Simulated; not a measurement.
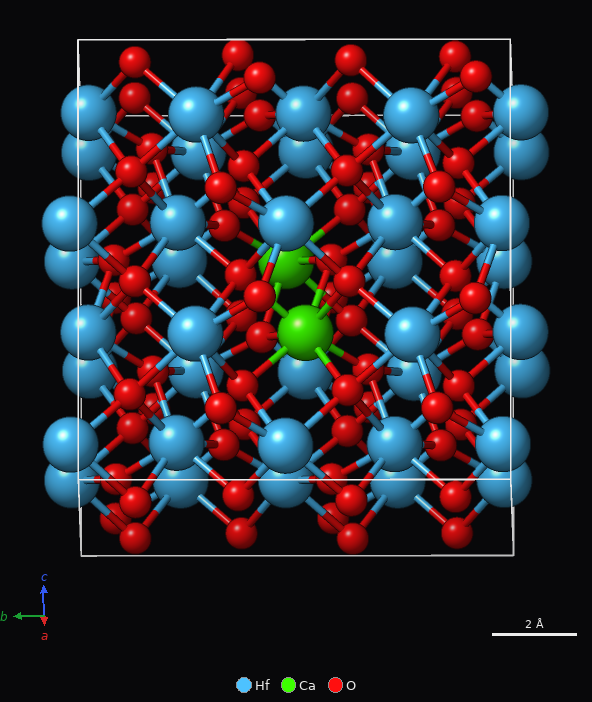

**Figure 1.** The input geometry (ball-and-stick view of the cell of the calculation, seen at an oblique angle).

**Run report: Hf30Ca2O64, geometry relaxation (part 1 of 3)**

- system: Hf30Ca2O64 (defect cell, 96 atoms in the cell)
- method: DFT, PBEsol, PAW, plane waves

Input:
```yaml
crystal:
  lattice:
    - [10.192033, 0.000000, -0.028122]
    - [0.000000, 10.353053, 0.000000]
    - [-1.730651, 0.000000, 10.398275]
  atoms:
    - { symbol: Hf, position: [0.139570, 0.018611, 0.104579] }
    - { symbol: Hf, position: [0.135750, 0.020494, 0.605902] }
    - { symbol: Hf, position: [0.140547, 0.521871, 0.101716] }
    - { symbol: Hf, position: [0.140053, 0.519793, 0.606411] }
    - { symbol: Hf, position: [0.638370, 0.018814, 0.108895] }
    - { symbol: Hf, position: [0.636216, 0.018277, 0.605837] }
    - { symbol: Hf, position: [0.636987, 0.523901, 0.108337] }
    - { symbol: Hf, position: [0.364816, 0.270622, 0.143647] }
    - { symbol: Hf, position: [0.361161, 0.269025, 0.647293] }
    - { symbol: Hf, position: [0.363627, 0.775205, 0.147190] }
    - { symbol: Hf, position: [0.363190, 0.771535, 0.647099] }
    - { symbol: Hf, position: [0.861144, 0.266829, 0.146113] }
    - { symbol: Hf, position: [0.859857, 0.273104, 0.644660] }
    - { symbol: Hf, position: [0.862609, 0.768821, 0.146902] }
    - { symbol: Hf, position: [0.860788, 0.771322, 0.647583] }
    - { symbol: Hf, position: [0.364345, 0.480810, 0.894583] }
    - { symbol: Hf, position: [0.359742, 0.979013, 0.397210] }
    - { symbol: Hf, position: [0.363323, 0.977691, 0.896771] }
    - { symbol: Hf, position: [0.857433, 0.479919, 0.392919] }
    - { symbol: Hf, position: [0.864831, 0.478301, 0.896539] }
    - { symbol: Hf, position: [0.861362, 0.978326, 0.396201] }
    - { symbol: Hf, position: [0.862608, 0.979900, 0.892052] }
    - { symbol: Hf, position: [0.139207, 0.228047, 0.353533] }
    - { symbol: Hf, position: [0.137598, 0.230187, 0.851308] }
    - { symbol: Hf, position: [0.138115, 0.730439, 0.356049] }
    - { symbol: Hf, position: [0.142136, 0.727710, 0.854511] }
    - { symbol: Hf, position: [0.641137, 0.227862, 0.352386] }
    - { symbol: Hf, position: [0.638918, 0.230055, 0.853709] }
    - { symbol: Hf, position: [0.639032, 0.731993, 0.358369] }
    - { symbol: Hf, position: [0.639486, 0.725529, 0.854314] }
    - { symbol: Ca, position: [0.638426, 0.522808, 0.606492], spin: 0.143 }
    - { symbol: Ca, position: [0.360731, 0.476587, 0.396101], spin: 0.143 }
    - { symbol: O, position: [0.034287, 0.169888, 0.168618] }
    - { symbol: O, position: [0.031341, 0.164500, 0.670384] }
    - { symbol: O, position: [0.036507, 0.670600, 0.168776] }
    - { symbol: O, position: [0.036228, 0.670207, 0.669669] }
    - { symbol: O, position: [0.534417, 0.164881, 0.169824] }
    - { symbol: O, position: [0.533246, 0.168017, 0.669373] }
    - { symbol: O, position: [0.535843, 0.667024, 0.171735] }
    - { symbol: O, position: [0.535526, 0.665146, 0.669434], spin: 0.143 }
    - { symbol: O, position: [0.466773, 0.416886, 0.081964] }
    - { symbol: O, position: [0.468634, 0.417084, 0.580732], spin: 0.143 }
    - { symbol: O, position: [0.464632, 0.915631, 0.081918] }
    - { symbol: O, position: [0.463016, 0.920177, 0.578877] }
    - { symbol: O, position: [0.961010, 0.417048, 0.078328] }
    - { symbol: O, position: [0.964645, 0.418488, 0.579990] }
    - { symbol: O, position: [0.964371, 0.920069, 0.078650] }
    - { symbol: O, position: [0.961328, 0.920521, 0.579125] }
    - { symbol: O, position: [0.464474, 0.332126, 0.330636], spin: 0.143 }
    - { symbol: O, position: [0.463052, 0.331063, 0.829663] }
    - { symbol: O, position: [0.467821, 0.830174, 0.327068] }
    - { symbol: O, position: [0.469380, 0.832060, 0.832948] }
    - { symbol: O, position: [0.963141, 0.332307, 0.330594] }
    - { symbol: O, position: [0.961583, 0.332695, 0.829137] }
    - { symbol: O, position: [0.963206, 0.830894, 0.328015] }
    - { symbol: O, position: [0.964094, 0.831095, 0.829327] }
    - { symbol: O, position: [0.036474, 0.082234, 0.418261] }
    - { symbol: O, position: [0.036547, 0.079598, 0.921699] }
    - { symbol: O, position: [0.034088, 0.580708, 0.422542] }
    - { symbol: O, position: [0.034291, 0.579912, 0.918927] }
    - { symbol: O, position: [0.534115, 0.079022, 0.421676] }
    - { symbol: O, position: [0.538623, 0.081021, 0.918758] }
    - { symbol: O, position: [0.537225, 0.579160, 0.416443], spin: 0.143 }
    - { symbol: O, position: [0.532921, 0.582813, 0.919354] }
    - { symbol: O, position: [0.221378, 0.378432, 0.241432], spin: 0.143 }
    - { symbol: O, position: [0.223026, 0.379451, 0.740457] }
    - { symbol: O, position: [0.226269, 0.882260, 0.233384] }
    - { symbol: O, position: [0.221426, 0.878068, 0.738187] }
    - { symbol: O, position: [0.726248, 0.382441, 0.235665] }
    - { symbol: O, position: [0.723950, 0.376341, 0.737925], spin: 0.143 }
    - { symbol: O, position: [0.724109, 0.879205, 0.242452] }
    - { symbol: O, position: [0.724158, 0.878221, 0.738914] }
    - { symbol: O, position: [0.275830, 0.129461, 0.008131] }
    - { symbol: O, position: [0.273898, 0.129138, 0.509504] }
    - { symbol: O, position: [0.273575, 0.631789, 0.011877] }
    - { symbol: O, position: [0.276567, 0.625957, 0.512973], spin: 0.143 }
    - { symbol: O, position: [0.774497, 0.129088, 0.012024] }
    - { symbol: O, position: [0.777096, 0.127904, 0.510013] }
    - { symbol: O, position: [0.774128, 0.627739, 0.011886] }
    - { symbol: O, position: [0.781462, 0.627763, 0.507036], spin: 0.143 }
    - { symbol: O, position: [0.273857, 0.121566, 0.260103] }
    - { symbol: O, position: [0.277457, 0.121631, 0.766794] }
    - { symbol: O, position: [0.276860, 0.621913, 0.261577], spin: 0.143 }
    - { symbol: O, position: [0.278416, 0.618712, 0.760658] }
    - { symbol: O, position: [0.778001, 0.119638, 0.258798] }
    - { symbol: O, position: [0.782119, 0.122374, 0.761837] }
    - { symbol: O, position: [0.775472, 0.620117, 0.259665] }
    - { symbol: O, position: [0.777986, 0.621280, 0.763360], spin: 0.143 }
    - { symbol: O, position: [0.223365, 0.374406, 0.489411], spin: 0.143 }
    - { symbol: O, position: [0.220302, 0.370086, 0.990582] }
    - { symbol: O, position: [0.224392, 0.870299, 0.489610] }
    - { symbol: O, position: [0.226008, 0.869547, 0.987797] }
    - { symbol: O, position: [0.721834, 0.372240, 0.485596], spin: 0.143 }
    - { symbol: O, position: [0.719766, 0.369917, 0.990009] }
    - { symbol: O, position: [0.724660, 0.870169, 0.491857] }
    - { symbol: O, position: [0.720294, 0.872960, 0.991647] }
  symmetry: { detect: false }
kpoints:
  mp_grid: { grid: [1, 1, 1], shift: [0.25, 0.25, 0.25] }
hamiltonian:
  xc: pbesol
magnetization:
  spin_polarized: true
scf:
  occupations: { method: fermi_dirac, width: 0.01 }
relax:
  f_tol: 0.03
  max_steps: 80
  escape_saddle: false
  adjacent_minimum: "off"
output:
  forces: true
  eigenvalues: true
  populations: true
  write_density: true
  write_potential: true
  elf: true
  volumetric_format: npy
```

Run as:
```bash
dft run in.yaml --threads 11 --pin off --max-ram 102600MiB --runs-dir r --events-out ev --progress --plain --backend cuda --devices 0, --max-vram 75GiB
```

What the program printed:
```
Pseudopotentials: kind: paw
Functional definition: PBEsol
  exchange = pbesol_x
  correlation = pbesol_c
Crystal: 96 atoms, lattice volume = 1096.708 Å³
Basis set: ecut = 420 eV, 21483 PW (Γ), exchange–correlation on 144×144×144 points (8 copies of the dense FFT grid, shifted against one another)
Bands: 712, of which v1, the nominal top of the filled ones, is band 592 counted from 1 (591 counted from 0)
Symmetry: 1 space group operations
k-points: 1
Non-local potential: Hf, projectors of the file, l = 0: 3, l = 1: 2, l = 2: 2, l = 3: 3
Non-local potential: Ca, projectors of the file, l = 0: 3, l = 1: 2, l = 2: 2
Non-local potential: O, projectors of the file, l = 0: 2, l = 1: 2, l = 2: 1
PAW form: soft (Blöchl's): semilocal exchange-correlation on the pseudo side does not see the compensation charge
PAW frozen core: Hf, regenerated for the run's functional, and the local potential with it (the file was generated under x = pbe(κ = 0.804, μ = 0.2195149727645171), c = pbe(β = 0.06672455060314922))
PAW frozen core: Ca, regenerated for the run's functional, and the local potential with it (the file was generated under x = pbe(κ = 0.804, μ = 0.2195149727645171), c = pbe(β = 0.06672455060314922))
PAW frozen core: O, regenerated for the run's functional, and the local potential with it (the file was generated under x = pbe(κ = 0.804, μ = 0.2195149727645171), c = pbe(β = 0.06672455060314922))
PAW one-centre angular grid: Hf, 590 points (default); XC on 64 Gauss nodes
PAW one-centre angular grid: Ca, 110 points (default); XC on 64 Gauss nodes
PAW one-centre angular grid: O, 110 points (default); XC on 64 Gauss nodes
Initial density: superposition of atomic densities (chi_scale 0.1, normalization cell, long waves kept (reshape's long-wave potential 0.37 eV rms))
Starting moments: Σ|m| = 2.002 μB on 14 of 96 sites
Initial wavefunctions: pseudopotential atomic-orbital guess
Functional: x = pbesol(κ = 0.804, μ = 0.12345679012345678), c = pbesol(β = 0.046)
SCF iter   1: F=—  HF=-507612.756090 eV  |F-HF|=—  |Δ(HF+E_count)|=         —  Δρ=5.08e-2 (↑4.93e-2 ↓5.08e-2)  dr2=1.08e2  dr2_m=1.93e-1  M=0.981 μB ∫|m|=1.238 μB  β_m=0.30  ethr=3.10e-3  ⟨swp⟩=5.0  Hψ=4424  notcnv=0  defer=168
preconditioner: auto → Kerker (q_TF=auto, 2.763 Å⁻¹)  [metal: Δε(μ)=0.001 eV  Ē_g=18.696 eV  σ=0.010 eV  W_gap=0.02  n_scr=410 (ndim 8)  ℏωp=37.5 eV  f_vac=0.004  D(μ)=49.98/eV (n_scr^D=444)]
spin=Collinear: Kerker preconditioning applied to the charge; magnetization (m = ρ↑ − ρ↓) channel mixes plain (no charge-response kernel on spin).
SCF iter   2: F=—  HF=-507597.196839 eV  |F-HF|=—  |Δ(HF+E_count)|=    1.56e1  Δρ=3.20e-2 (↑3.20e-2 ↓3.20e-2)  dr2=4.70e1  dr2_m=7.12e-2  M=0.335 μB ∫|m|=0.957 μB  β_m=0.30  ethr=3.10e-3  ⟨swp⟩=2.0  Hψ=2457  notcnv=0  defer=228
preconditioner: auto → Resta (q_TF=auto, 2.763 Å⁻¹)  ε∞=5.2  [insulator: Δε(μ)=0.032 eV  Ē_g=18.432 eV  σ=0.010 eV  W_gap=0.66  n_scr=410 (ndim 8)  ℏωp=37.6 eV  f_vac=0.005  D(μ)=29.54/eV (n_scr^D=198)  ε∞_Penn≈5.2]
spin=Collinear: Resta preconditioning applied to the charge; magnetization (m = ρ↑ − ρ↓) channel mixes plain (no charge-response kernel on spin).
SCF iter   3: F=—  HF=-507590.842249 eV  |F-HF|=—  |Δ(HF+E_count)|=    6.35e0  Δρ=2.61e-2 (↑2.40e-2 ↓2.61e-2)  dr2=3.81e1  dr2_m=1.28e-1  M=0.788 μB ∫|m|=0.991 μB  β_m=0.30  ethr=3.10e-3  ⟨swp⟩=2.0  Hψ=1658  notcnv=0  defer=226
SCF iter   4: F=—  HF=-507585.255789 eV  |F-HF|=—  |Δ(HF+E_count)|=    5.59e0  Δρ=1.85e-2 (↑1.50e-2 ↓1.85e-2)  dr2=1.95e1  dr2_m=9.17e-2  M=0.431 μB ∫|m|=0.826 μB  β_m=0.30  ethr=3.10e-3  ⟨swp⟩=2.0  Hψ=2017  notcnv=0  defer=226
SCF iter   5: F=—  HF=-507584.774946 eV  |F-HF|=—  |Δ(HF+E_count)|=   4.81e-1  Δρ=2.03e-2 (↑1.75e-2 ↓2.03e-2)  dr2=2.56e1  dr2_m=8.00e-2  M=0.009 μB ∫|m|=0.533 μB  β_m=0.30  ethr=1.65e-3  ⟨swp⟩=2.0  Hψ=2452  notcnv=0  defer=228
SCF iter   6: F=—  HF=-507584.161692 eV  |F-HF|=—  |Δ(HF+E_count)|=   6.13e-1  Δρ=1.69e-2 (↑1.39e-2 ↓1.69e-2)  dr2=1.71e1  dr2_m=4.92e-2  M=0.075 μB ∫|m|=0.312 μB  β_m=0.30  ethr=1.65e-3  ⟨swp⟩=3.5  Hψ=2016  notcnv=0  defer=228
SCF iter   7: F=—  HF=-507583.437945 eV  |F-HF|=—  |Δ(HF+E_count)|=   7.24e-1  Δρ=9.52e-3 (↑8.63e-3 ↓9.52e-3)  dr2=4.53e0  dr2_m=3.50e-2  M=0.921 μB ∫|m|=0.981 μB  β_m=0.30  ethr=1.45e-3  ⟨swp⟩=2.0  Hψ=1198  notcnv=0  defer=228
SCF iter   8: F=—  HF=-507583.331458 eV  |F-HF|=—  |Δ(HF+E_count)|=   1.06e-1  Δρ=6.42e-3 (↑5.49e-3 ↓6.42e-3)  dr2=2.09e0  dr2_m=1.62e-2  M=0.469 μB ∫|m|=0.664 μB  β_m=0.30  ethr=3.82e-4  ⟨swp⟩=2.5  Hψ=1841  notcnv=0  defer=226
SCF iter   9: F=—  HF=-507583.322116 eV  |F-HF|=—  |Δ(HF+E_count)|=   9.34e-3  Δρ=5.02e-3 (↑3.83e-3 ↓5.02e-3)  dr2=1.03e0  dr2_m=2.82e-2  M=0.772 μB ∫|m|=0.945 μB  β_m=0.30  ethr=1.76e-4  ⟨swp⟩=2.0  Hψ=1426  notcnv=0  defer=226
SCF iter  10: F=—  HF=-507583.416319 eV  |F-HF|=—  |Δ(HF+E_count)|=   9.42e-2  Δρ=6.25e-3 (↑6.25e-3 ↓5.25e-3)  dr2=2.95e0  dr2_m=2.98e-2  M=1.029 μB ∫|m|=1.184 μB  β_m=0.30  ethr=8.69e-5  ⟨swp⟩=3.0  Hψ=2155  notcnv=0  defer=226
SCF iter  11: F=—  HF=-507583.359340 eV  |F-HF|=—  |Δ(HF+E_count)|=   5.70e-2  Δρ=4.56e-3 (↑3.80e-3 ↓4.56e-3)  dr2=9.44e-1  dr2_m=4.86e-2  M=1.185 μB ∫|m|=1.352 μB  β_m=0.30  ethr=8.69e-5  ⟨swp⟩=3.0  Hψ=1637  notcnv=0  defer=226
SCF iter  12: F=—  HF=-507583.354967 eV  |F-HF|=—  |Δ(HF+E_count)|=   4.37e-3  Δρ=5.78e-3 (↑2.16e-3 ↓5.78e-3)  dr2=5.51e-1  dr2_m=1.16e-1  M=1.673 μB ∫|m|=1.807 μB  β_m=0.30  ethr=7.97e-5  ⟨swp⟩=2.0  Hψ=1609  notcnv=0  defer=226
SCF iter  13: F=—  HF=-507583.366708 eV  |F-HF|=—  |Δ(HF+E_count)|=   1.17e-2  Δρ=3.08e-3 (↑1.81e-3 ↓3.08e-3)  dr2=4.76e-2  dr2_m=5.36e-2  M=1.614 μB ∫|m|=1.820 μB  β_m=0.30  ethr=4.66e-5  ⟨swp⟩=2.0  Hψ=1601  notcnv=0  defer=226
SCF iter  14: F=—  HF=-507583.372705 eV  |F-HF|=—  |Δ(HF+E_count)|=   6.00e-3  Δρ=2.02e-3 (↑2.02e-3 ↓1.44e-3)  dr2=4.69e-2  dr2_m=2.41e-2  M=1.540 μB ∫|m|=1.803 μB  β_m=0.30  ethr=4.02e-6  ⟨swp⟩=3.0  Hψ=1696  notcnv=0  defer=226
SCF iter  15: F=—  HF=-507583.368141 eV  |F-HF|=—  |Δ(HF+E_count)|=   4.56e-3  Δρ=2.74e-3 (↑1.62e-3 ↓2.74e-3)  dr2=4.42e-2  dr2_m=4.38e-2  M=1.777 μB ∫|m|=2.065 μB  β_m=0.30  ethr=3.96e-6  ⟨swp⟩=1.5  Hψ=2046  notcnv=0  defer=226
SCF iter  16: F=—  HF=-507583.382157 eV  |F-HF|=—  |Δ(HF+E_count)|=   1.40e-2  Δρ=1.77e-3 (↑1.77e-3 ↓9.23e-4)  dr2=5.16e-2  dr2_m=1.28e-2  M=1.591 μB ∫|m|=1.955 μB  β_m=0.30  ethr=3.73e-6  ⟨swp⟩=3.0  Hψ=2396  notcnv=0  defer=226
Mixer restart at iter 16: flushing history
spin-set hold released at iteration 16 (site moments' squared step at or under half its running peak, from the soft ceiling on): the magnetisation degrees of freedom join the quasi-Newton model from the next iteration; the mixer history was flushed
SCF iter  17: F=—  HF=-507583.405996 eV  |F-HF|=—  |Δ(HF+E_count)|=   2.38e-2  Δρ=4.81e-3 (↑1.42e-3 ↓4.81e-3)  dr2=5.54e-1  dr2_m=6.98e-2  M=2.043 μB ∫|m|=2.364 μB  β_m=0.11  ethr=3.73e-6  ⟨swp⟩=3.0  Hψ=2091  notcnv=0  defer=226  recentre
SCF iter  18: F=—  HF=-507583.394134 eV  |F-HF|=—  |Δ(HF+E_count)|=   1.19e-2  Δρ=1.91e-3 (↑1.91e-3 ↓8.76e-4)  dr2=4.11e-2  dr2_m=1.70e-2  M=1.707 μB ∫|m|=2.072 μB  β_m=0.09  ethr=3.73e-6  ⟨swp⟩=2.0  Hψ=2152  notcnv=0  defer=226
SCF iter  19: F=—  HF=-507583.401717 eV  |F-HF|=—  |Δ(HF+E_count)|=   7.58e-3  Δρ=2.06e-3 (↑1.55e-3 ↓2.06e-3)  dr2=1.67e-2  dr2_m=3.13e-2  M=1.906 μB ∫|m|=2.266 μB  β_m=0.41  ethr=3.47e-6  ⟨swp⟩=1.5  Hψ=1205  notcnv=0  defer=226
SCF iter  20: F=—  HF=-507583.400996 eV  |F-HF|=—  |Δ(HF+E_count)|=   7.22e-4  Δρ=3.23e-3 (↑1.60e-3 ↓3.23e-3)  dr2=1.08e-1  dr2_m=5.13e-2  M=2.152 μB ∫|m|=2.518 μB  β_m=0.20  ethr=1.41e-6  ⟨swp⟩=1.5  Hψ=1896  notcnv=0  defer=226  recentre
at 5 of the mixer's solves, the last at iteration 29, it left a direction of its history that read negative out of its fit and stepped the other way along it
relax step   1: F+E_penalty+E_count = -507583.48175991 eV  Δ(F+E_penalty+E_count) = +0.000e0 eV  max|allowed force component| = 2.896e0 eV/Å  Δτ_max = 0.0000 Å  (41 SCF iters, dr2 threshold 2.25e-5 eV, accepted)
Initial density: handed on by an earlier stage of this run
Starting moments: Σ|m| = 2.002 μB on 14 of 96 sites; this step starts from the density that it was given
Initial wavefunctions: those handed on with the density
preconditioner: auto → Resta (q_TF=auto, 2.763 Å⁻¹)  ε∞=5.3  [insulator: Δε(μ)=0.078 eV  Ē_g=18.042 eV  σ=0.010 eV  W_gap=0.96  n_scr=410 (ndim 8)  ℏωp=37.6 eV  f_vac=0.072  D(μ)=4.16/eV (n_scr^D=8)  ε∞_Penn≈5.3]
spin=Collinear: Resta preconditioning applied to the charge; magnetization (m = ρ↑ − ρ↓) channel mixes plain (no charge-response kernel on spin).
relax step   2: F+E_penalty+E_count = -507586.39214801 eV  Δ(F+E_penalty+E_count) = -2.910e0 eV  max|allowed force component| = 7.975e-1 eV/Å  Δτ_max = 0.1715 Å  (12 SCF iters, dr2 threshold 1.00e-4 eV, accepted)
preconditioner: auto → Resta (q_TF=auto, 2.763 Å⁻¹)  ε∞=5.3  [insulator: Δε(μ)=0.073 eV  Ē_g=18.046 eV  σ=0.010 eV  W_gap=0.95  n_scr=410 (ndim 8)  ℏωp=37.6 eV  f_vac=0.072  D(μ)=5.09/eV (n_scr^D=16)  ε∞_Penn≈5.3]
spin=Collinear: Resta preconditioning applied to the charge; magnetization (m = ρ↑ − ρ↓) channel mixes plain (no charge-response kernel on spin).
relax step   3: F+E_penalty+E_count = -507586.90091638 eV  Δ(F+E_penalty+E_count) = -5.088e-1 eV  max|allowed force component| = 2.632e-1 eV/Å  Δτ_max = 0.2000 Å  (14 SCF iters, dr2 threshold 3.97e-5 eV, accepted)
preconditioner: auto → Resta (q_TF=auto, 2.763 Å⁻¹)  ε∞=5.3  [insulator: Δε(μ)=0.062 eV  Ē_g=18.036 eV  σ=0.010 eV  W_gap=0.91  n_scr=410 (ndim 8)  ℏωp=37.6 eV  f_vac=0.071  D(μ)=10.39/eV (n_scr^D=36)  ε∞_Penn≈5.3]
spin=Collinear: Resta preconditioning applied to the charge; magnetization (m = ρ↑ − ρ↓) channel mixes plain (no charge-response kernel on spin).
relax step   4: F+E_penalty+E_count = -507586.94848417 eV  Δ(F+E_penalty+E_count) = -4.757e-2 eV  max|allowed force component| = 2.934e-1 eV/Å  Δτ_max = 0.1854 Å  (17 SCF iters, dr2 threshold 5.25e-6 eV, accepted)
preconditioner: auto → Resta (q_TF=auto, 2.763 Å⁻¹)  ε∞=5.3  [insulator: Δε(μ)=0.042 eV  Ē_g=18.029 eV  σ=0.010 eV  W_gap=0.78  n_scr=410 (ndim 8)  ℏωp=37.6 eV  f_vac=0.071  D(μ)=19.85/eV (n_scr^D=102)  ε∞_Penn≈5.3]
spin=Collinear: Resta preconditioning applied to the charge; magnetization (m = ρ↑ − ρ↓) channel mixes plain (no charge-response kernel on spin).
```

A run of the PBEsol relaxation behind this (96 atoms in its input) took 29 s of wall time on one NVIDIA H100 GPU, with 11 threads of AMD EPYC 7R13. The host was shared, so the time is rough. The program was a development build.
